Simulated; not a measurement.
# Ho (P6_3/mmc): converging λ and the resistivity, part 2 of 8

Aim: find which meshes, smearing and cutoff the coupling and resistivity of Ho (P6_3/mmc) need. The first relaxation steps of the session are not shown, so no cell shown is the starting entry, unless a step says so.

DFT PBE, scalar-relativistic, plane waves, norm-conserving pseudopotentials, 4f of the trivalent lanthanide in the core.

So far. Step 2 (Tight relaxation): The largest force is now zero by symmetry and the largest stress component 0.0037 GPa, small enough for phonons.

## Step 3: Resistivity: k mesh 12×12×6 (continued)

Some points of the scattering mesh along the symmetry lines, up to three branches each (those of largest λ), at most 39 rows; the frequencies are those of the scattering step, which can differ from the solved and plainly interpolated ones; single rows converge slowly. Mode couplings:

| q1 | q2 | q3 | branch | ħω (meV) | λ_q | half width (meV) |
| --- | --- | --- | --- | --- | --- | --- |
| 0.3333 | 0 | 0 | 1 | 6.44 | 0.0926 | 0.0201 |
| 0.3333 | 0 | 0 | 3 | 10.29 | 0.102 | 0.0565 |
| 0.3333 | 0 | 0 | 5 | 11.44 | 0.138 | 0.0947 |
| 0.3333 | 0.3333 | 0 | 1 | 9.75 | 0.179 | 0.0891 |
| 0.3333 | 0.3333 | 0 | 2 | 9.75 | 0.179 | 0.0891 |
| 0.3333 | 0.3333 | 0 | 6 | 12.77 | 0.119 | 0.101 |
| 0 | 0 | 0.125 | 3 | 2.96 | 0.0833 | 0.00384 |
| 0 | 0 | 0.125 | 4 | 8.09 | 0.0897 | 0.0308 |
| 0 | 0 | 0.125 | 5 | 8.09 | 0.0897 | 0.0308 |
| 0.0833 | 0 | 0.5 | 3 | 6.27 | 0.083 | 0.0171 |
| 0.0833 | 0 | 0.5 | 4 | 6.27 | 0.083 | 0.0171 |
| 0.0833 | 0 | 0.5 | 5 | 10.53 | 0.0685 | 0.0398 |
| 0.4167 | 0 | 0.5 | 1 | 7.97 | 0.194 | 0.0646 |
| 0.4167 | 0 | 0.5 | 2 | 7.97 | 0.194 | 0.0646 |
| 0.4167 | 0 | 0.5 | 3 | 8.94 | 0.113 | 0.0476 |
| 0.25 | 0.25 | 0.5 | 1 | 6.19 | 0.313 | 0.0628 |
| 0.25 | 0.25 | 0.5 | 2 | 6.19 | 0.313 | 0.0628 |
| 0.25 | 0.25 | 0.5 | 3 | 10.8 | 0.0843 | 0.0515 |
| 0.5 | 0 | 0.375 | 1 | 7.54 | 0.198 | 0.0591 |
| 0.5 | 0 | 0.375 | 3 | 8.9 | 0.158 | 0.0655 |
| 0.5 | 0 | 0.375 | 5 | 11.61 | 0.154 | 0.109 |
| 0.3333 | 0.3333 | 0.5 | 1 | 5.77 | 0.419 | 0.0733 |
| 0.3333 | 0.3333 | 0.5 | 2 | 5.77 | 0.419 | 0.0733 |
| 0.3333 | 0.3333 | 0.5 | 3 | 11.56 | 0.101 | 0.0706 |
| 0.3333 | 0.3333 | 0 | 1 | 9.75 | 0.179 | 0.0891 |
| 0.3333 | 0.3333 | 0 | 2 | 9.75 | 0.179 | 0.0891 |
| 0.3333 | 0.3333 | 0 | 6 | 12.77 | 0.119 | 0.101 |

Largest shares of lambda; single rows converge slowly. Strongest modes:

| q1 | q2 | q3 | star | branch | ħω (meV) | λ_q | half width (meV) |
| --- | --- | --- | --- | --- | --- | --- | --- |
| 0.25 | 0.3333 | 0.375 | 24 | 1 | 6.013 | 0.3548 | 0.06725 |
| 0.1667 | 0.3333 | 0.375 | 24 | 1 | 6.242 | 0.2861 | 0.05842 |
| 0.25 | 0.3333 | 0.375 | 24 | 2 | 6.607 | 0.2828 | 0.0647 |
| 0.1667 | 0.3333 | 0.25 | 24 | 1 | 6.416 | 0.263 | 0.05674 |
| 0.25 | 0.3333 | 0.25 | 24 | 1 | 6.75 | 0.2571 | 0.0614 |
| 0.08333 | 0.4167 | 0.375 | 24 | 1 | 6.859 | 0.2319 | 0.05717 |
| 0.1667 | 0.3333 | 0.375 | 24 | 2 | 7.213 | 0.2289 | 0.06243 |
| 0.08333 | 0.4167 | 0.25 | 24 | 1 | 6.683 | 0.2224 | 0.05206 |

300 K. Table of cumulative share of the conductivity by mean free path:

| mean free path (nm) | along x | along z |
| --- | --- | --- |
| 0.562 | 0.00291 | 0 |
| 0.631 | 0.00322 | 3.9e-6 |
| 0.708 | 0.00389 | 2.8e-4 |
| 0.794 | 0.00402 | 0.00138 |
| 0.891 | 0.00460 | 0.00420 |
| 1 | 0.00777 | 0.00935 |
| 1.12 | 0.0249 | 0.0135 |
| 1.26 | 0.0516 | 0.0241 |
| 1.41 | 0.0936 | 0.0769 |
| 1.58 | 0.146 | 0.178 |
| 1.78 | 0.235 | 0.318 |
| 2.00 | 0.299 | 0.496 |
| 2.24 | 0.447 | 0.612 |
| 2.51 | 0.537 | 0.750 |
| 2.82 | 0.667 | 0.798 |
| 3.16 | 0.846 | 0.877 |
| 3.55 | 0.903 | 0.944 |

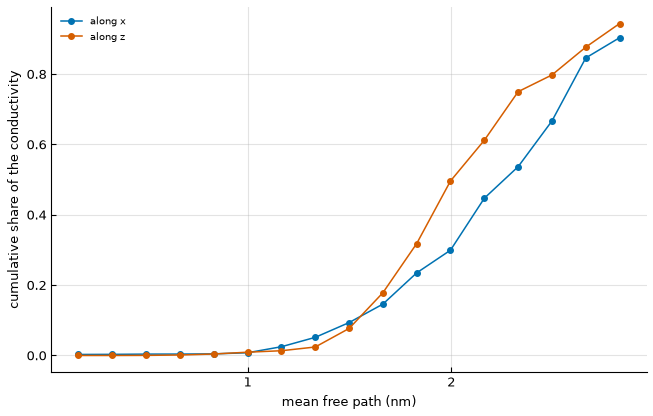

Cumulative share of the conductivity, plotted against mean free path.

Resistivity by mesh:

| mesh | T (K) | mean rho (μΩ cm) |
| --- | --- | --- |
| 12x12x8 | 20 | 0.4617 |
| 12x12x8 | 300 | 52.99 |
| 12x12x8 | 800 | 147.5 |
| 6x6x4 | 20 | 0.5697 |
| 6x6x4 | 300 | 69.58 |
| 6x6x4 | 800 | 182.9 |

No LO-TO term; unit eigenvectors of the mass-weighted matrix. Modes at Γ:

| mode | frequency (cm⁻¹) | symmetry |
| --- | --- | --- |
| 1 | 0.0 | unnamed |
| 2 | 0.0 | unnamed |
| 3 | 0.0 | unnamed |
| 4 | 65.8 | E2g |
| 5 | 65.8 | E2g |
| 6 | 114.7 | B1g |

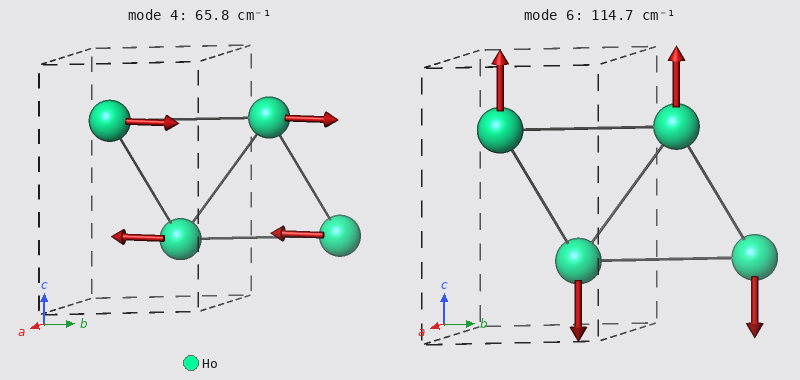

Displacement patterns of modes 4 and 6 at Γ; arrows are exaggerated. 1×2×1 cells are drawn.

Phonopy on the run's constants, 19x19x11 mesh, Gaussian sigma 2.0 cm⁻¹. Modes, Ho against wavenumber; read off at these points:

| wavenumber (cm⁻¹) | modes, Ho (1/cm⁻¹/cell) |
| --- | --- |
| -10.0 | 0 |
| 0.0 | 1.5e-4 |
| 10.0 | 7.9e-4 |
| 20.0 | 0.00318 |
| 30.0 | 0.00846 |
| 40.0 | 0.0192 |
| 50.0 | 0.0783 |
| 56.4 | 0.0909 |
| 60.0 | 0.0890 |
| 70.0 | 0.0738 |
| 80.0 | 0.0900 |
| 90.0 | 0.0886 |
| 100.0 | 0.107 |
| 110.0 | 0.0451 |
| 120.0 | 3.3e-4 |

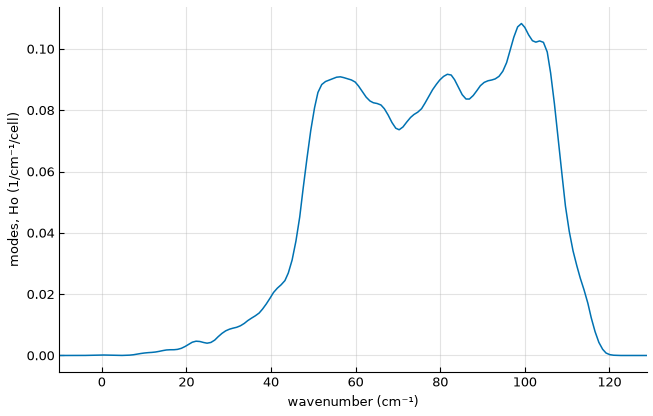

Modes, Ho, plotted against wavenumber.

By its own test the run is not converged in the mesh. λ = 0.657 and 53.0 μΩ cm at 300 K. The run's own test puts 43 % between its two finest meshes on the component of the resistivity at 300 K that moves most, so it is not converged.

## Step 4: Electron–phonon run: k mesh 6×6×4

The k mesh carries the ground state and the response; it alone departs from the middle rung (q 3×3×2, k 9×9×4, scattering 12×12×8, Methfessel–Paxton 0.2 eV or Gaussian 0.15 eV for a magnet, default cutoff).

Contents of input.yaml:

```yaml
crystal:
  lattice:
    - [3.5924489717, 0.0, 0.0]
    - [-1.7962244859, 3.1111520713, 0.0]
    - [0.0, 0.0, 5.5614993775]
  atoms:
    - { symbol: Ho, position: [0.3333333333, 0.6666666667, 0.25] }
    - { symbol: Ho, position: [0.6666666667, 0.3333333333, 0.75] }
kpoints:
  mp_grid: { grid: [6, 6, 4] }
hamiltonian:
  xc: pbe
  pseudopotentials:
    kind: nc
    paw: { Ho: "pseudopotentials/pbe/nc/lanthanide_3plus/Ho.nc.paw" }
scf:
  occupations: { method: methfessel_paxton, width: 0.2 }
output:
  eigenvalues: true
phonons:
  method: dfpt
  qmesh: [3, 3, 2]
  temperatures: { t_max: 1000, t_step: 50 }
  qpath:
    path:
      - [[0.0, 0.0, 0.0], [0.5, 0.0, 0.0], [0.33333333, 0.33333333, 0.0], [0.0, 0.0, 0.0], [0.0, 0.0, 0.5], [0.5, 0.0, 0.5], [0.33333333, 0.33333333, 0.5], [0.0, 0.0, 0.5]]
      - [[0.5, 0.0, 0.5], [0.5, 0.0, 0.0]]
      - [[0.33333333, 0.33333333, 0.5], [0.33333333, 0.33333333, 0.0]]
    npoints: 10
  electrical_resistivity:
    mesh: [12, 12, 8]
    temperatures: [20.0, 50.0, 80.0, 100.0, 150.0, 200.0, 273.0, 300.0, 400.0, 500.0, 600.0, 800.0]
  superconductivity: { mesh: [12, 12, 8], eliashberg_equations: false }
```

The mesh is coarser, and so cheaper.

Started as:

```bash
> dft run input.yaml --threads 4 --pin off --max-ram 10240MiB --backend cpu --events-out ev --progress --plain --runs-dir out
```

Numbers of over 12 decimals in the logs are rounded to 6 here.

Log:

```text
[...]
Crystal: 2 atoms, lattice volume = 62.159 Å³
Basis set: ecut = 680.284656 eV, 2489 PW (Γ), exchange–correlation on 64×64×96 points (8 copies of the dense FFT grid, shifted against one another)
Bands: 15, of which v1, the nominal top of the filled ones, is band 11 counted from 1 (10 counted from 0)
Symmetry: 24 space group operations
k-points: 21 of 144
[...]
SCF iter   1: F=—  HF=-2402.807369 eV  |F-HF|=—  |Δ(HF+E_count)|=         —  Δρ=1.29e-2  dr2=1.52e-1  ethr=3.10e-3  ⟨swp⟩=4.8  Hψ=1392  notcnv=0
[...]
SCF iter   8: F=-2402.774242 eV  HF=-2402.774242 eV  |F-HF|=0.00e0  |Δ(HF+E_count)|=  8.69e-11  S|Δr|=    0.00e0  Δρ=1.01e-7  dr2=5.64e-12  ethr=1.00e-12  ⟨swp⟩=7.6  Hψ=2398  notcnv=0
SCF 1 converged in 8 iterations: F = -2402.774242 eV  dr2 = 5.64e-12
[...]
SCF iter   1: F=—  HF=-2402.807369 eV  |F-HF|=—  |Δ(HF+E_count)|=         —  Δρ=1.29e-2  dr2=1.52e-1  ethr=3.10e-3  ⟨swp⟩=4.8  Hψ=1392  notcnv=0
[...]
SCF iter   8: F=-2402.774242 eV  HF=-2402.774242 eV  |F-HF|=0.00e0  |Δ(HF+E_count)|=  8.69e-11  S|Δr|=    0.00e0  Δρ=1.00e-7  dr2=5.63e-12  ethr=1.00e-12  ⟨swp⟩=2.8  Hψ=1276  notcnv=0
SCF 2 converged in 8 iterations: F = -2402.774242 eV  dr2 = 5.63e-12
[...]
SCF converged after 8 iterations
[...]
Free energy (F): -2402.774242 eV
[...]
Internal energy: -2402.766661 eV  (E = F + TS)
E sigma→0 (E₀):  -2402.772346 eV
Entropy (-TS):   -0.007581 eV (-3.790 meV/atom)
Fermi energy:    10.270243 eV
[...]
--- Band table (eV; the first three rows and the last of 21) ---
  k-point 0: bands = [... 7 lower, -13.4104, 4.9283, 8.0327, 11.4292, 12.0841, 12.0841, 12.5756, 12.8188]
  k-point 1: bands = [... 7 lower, -13.4833, 5.3875, 7.6997, 11.0752, 11.8982, 11.8982, 12.1347, 12.4500]
  k-point 2: bands = [... 7 lower, -13.5225, 6.5573, 6.5573, 11.3048, 11.3048, 11.9736, 11.9736, 11.9736]
  k-point 20: bands = [... 7 lower, -13.5307, 9.6430, 9.6430, 9.8073, 9.8073, 10.7318, 10.7318, 13.2947]
[...]
ASR residual: 2.676e-5 → 0.000e0 eV/Å²; symmetrization residual: 1.552e-10 eV/Å²
  ASR residual per site (eV/Å²): 2.68e-5 2.68e-5
  Γ frequencies (cm⁻¹): 0.00 0.00 0.00 63.55 63.55 117.41
--- Phonons (arbitrary-q DFPT): 6 irreducible q on the 3×3×2 mesh ---
[...]
interpolated dispersion: 93 rows × 6 modes
[...]
--- Electrical resistivity: potentials and phonons of a 3×3×2 supercell ---
[...]
at the Fermi level of each mesh (of a tensor a third of its trace):
[...]
12×12×8                     1.6713              4.1646    0.6642    0.7414           8.326
          6×6×4                     1.7016              3.9325    0.6637    0.7726           8.475
  resistivity on the deck's mesh, µΩ·cm:
[...]
20.00     4.8563e-1              no     5.6935e-1     5.6935e-1     3.1820e-1       7.5984e-1         4.9310e-1
     50.00      6.0507e0              no      7.0350e0      7.0350e0      4.0821e0        6.5978e0          5.7389e0
     80.00      1.2357e1              no      1.4386e1      1.4386e1      8.2988e0        1.2901e1          1.1659e1
    100.00      1.6339e1              no      1.9032e1      1.9032e1      1.0951e1        1.6953e1          1.5408e1
    150.00      2.5911e1              no      3.0215e1      3.0215e1      1.7303e1        2.6793e1          2.4433e1
    200.00      3.5275e1              no      4.1175e1      4.1175e1      2.3474e1        3.6471e1          3.3272e1
    273.00      4.8876e1              no      5.7140e1      5.7140e1      3.2347e1        5.0581e1          4.6136e1
    300.00      5.3917e1              no      6.3073e1      6.3073e1      3.5604e1        5.5826e1          5.0911e1
    400.00      7.2722e1              no      8.5280e1      8.5280e1      4.7604e1        7.5481e1          6.8763e1
    500.00      9.1768e1              no      1.0788e2      1.0788e2      5.9547e1        9.5548e1          8.6883e1
    600.00      1.1104e2              no      1.3081e2      1.3081e2      7.1498e1        1.1603e2          1.0524e2
    800.00      1.4993e2              no      1.7709e2      1.7709e2      9.5616e1        1.5807e2          1.4228e2
[...]
vibrations of 18 cells: unjudged by the run; compare a larger repeat
[...]
--- Superconductivity: potentials and phonons of a 3×3×2 supercell ---
[...]
mesh         λ    ħω_log (meV)  μ* declared at (meV)
        12×12×8    0.6642           8.326                8.988
          6×6×4    0.6637           8.475                9.124
  λ by the species' shares of the modes' patterns: Ho 0.6642
[...]
0.08      3.487         3.607             -             -             -             -              -
      0.10      2.943         3.035             -             -             -             -              -
      0.12      2.437         2.507             -             -             -             -              -
      0.13      2.199         2.260             -             -             -             -              -
      0.14      1.972         2.024             -             -             -             -              -
      0.16      1.553         1.591             -             -             -             -              -
      0.20      0.866         0.884             -             -             -             -              -
[...]
vibrations of 18 cells: unjudged by the run; compare a larger repeat
[...]
```

Elapsed: 2.2 min, on 4 threads of Arm Neoverse V2, shared host; peak memory 2.2 GiB; 8.2 min of CPU time.

Numbers from this step:

```
zero point energy                                 : 0.02819 eV/cell
highest frequency, solved or plainly interpolated : 119 cm⁻¹
Debye temperature (second moment)                 : 146 K
resistivity at 300 K                              : 53.92 μΩ cm, mean of the axes
coupling constant λ                               : 0.6642
density of states at the Fermi level              : 1.671 states/eV a spin and cell
log mean phonon energy ħω_log                     : 8.326 meV
transport coupling constant λ_tr                  : 0.7368, 0.7368, 0.7504 (xx, yy, zz)
Drude plasma energy                               : 3.725, 3.725, 4.928 eV (xx, yy, zz)
resistivity times mean free path                  : 13.39, 13.39, 7.189 × 10⁻¹⁶ Ω m² (xx, yy, zz)
second-moment phonon energy ħω₂                   : 8.988 meV
coupling λ by branch                              : 0.168, 0.143, 0.115, 0.0947, 0.0807, 0.0632 (branches by rank of frequency)
```

The Eliashberg function α²F has structure finer than the step of the table below, so its rows give means over 1 meV, whole bins alone (the curve runs from 0.056 to 14.2 meV). Peaks (meV: height): α²F 6.3: 0.539, 9.4: 0.427, 12.1: 0.601; α²F tr 6.3: 0.654, 9.4: 0.492, 11.4: 0.405, 12.0: 0.726.

Table of Eliashberg function α²F by phonon energy; means over each step:

| phonon energy (meV) | α²F | α²F tr |
| --- | --- | --- |
| 1 | 8.3e-5 | 1.7e-5 |
| 2 | 0.00145 | 4.8e-4 |
| 3 | 0.00619 | 0.00303 |
| 4 | 0.0165 | 0.0111 |
| 5 | 0.0424 | 0.0318 |
| 6 | 0.304 | 0.348 |
| 7 | 0.462 | 0.550 |
| 8 | 0.320 | 0.353 |
| 9 | 0.360 | 0.380 |
| 10 | 0.355 | 0.398 |
| 11 | 0.308 | 0.345 |
| 12 | 0.456 | 0.544 |
| 13 | 0.223 | 0.256 |

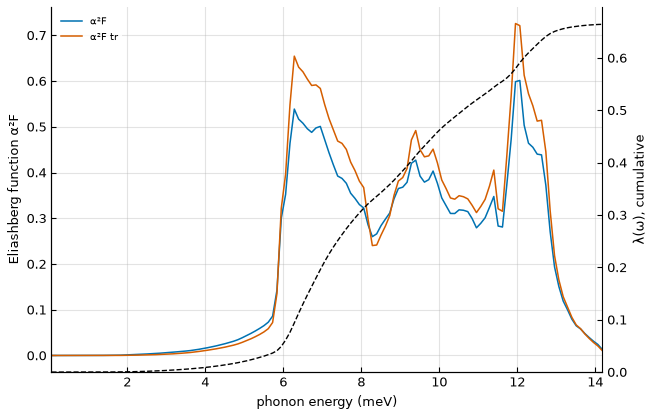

Eliashberg function α²F against phonon energy. The dashed line is the running λ.

The run reports squared frequencies that differ by up to 44 % between the solve mesh and the fine mesh. By its own test the run is not converged in the mesh. λ = 0.664 and 53.9 μΩ cm at 300 K, against 0.657 and 53.0 in the run with k mesh 12×12×6 (+1.1 % and +1.8 %). The run's own test puts 43 % between its two finest meshes on the component of the resistivity at 300 K that moves most, more than that change; on the next coarser mesh the mean ρ changes by +1.6 % between the two runs, against +1.8 % on the finest.

(Part 2 of 8 ends here.)

[Logs are printed without paths, hosts, clocks, repeated set-up lines and the standing remarks that a program may print on its own settings, such as how far it seeks lower states.]

[Hosts, paths, dates, database ids (printed as entryN), source tags and the programs' standing remarks are cut or masked in the printed files.]
